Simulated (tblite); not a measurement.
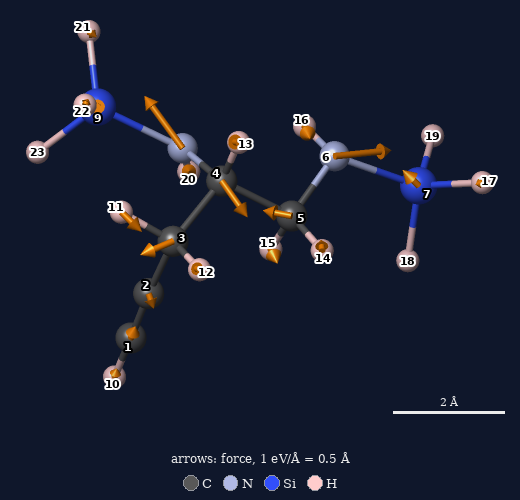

Starting geometry of C$_{5}$H$_{14}$N$_{2}$Si$_{2}$ with the computed forces as orange arrows. Style: ball-and-stick. Shown at a tilt.

The calculation used GFN2-xTB geometry optimisation, gas phase (tblite 0.8.0). 

Q: Is this structure relaxed? If not, where do the atoms go?

A: It isn't relaxed: the largest force vector, on an N atom, is 2.51 eV/Å. The final displacements have little in common with the starting forces (cosine between the two patterns 0.12). The energy falls by 19.8 kcal/mol in 139 geometry steps. The largest move after the best rigid fit is that of an H atom, 2.16 Å. Largest moves by element: H 2.16 Å, Si 0.50 Å, C 0.38 Å, N 0.33 Å. Near-neighbour distances that change, for instance: N–Si 1.787 → 1.714 Å, N–Si 1.749 → 1.717 Å, H–N 1.040 → 1.010 Å, C–H 1.123 → 1.094 Å. Bond angles that change, for instance: Si–N–H 107.6° → 119.1°, C–N–Si 113.3° → 123.7°, N–Si–H 113.7° → 104.2°. Among other motions, groups turn about N–Si by about 45°, C–N by about 30°, N–Si by about 25°.

Cost: the GFN2-xTB geometry optimisation behind this (23 atoms in its input) took 2.5 s on one thread of Arm Neoverse N1, with a peak memory of 0.18 GiB. The host was shared with other jobs, which can slow a run.
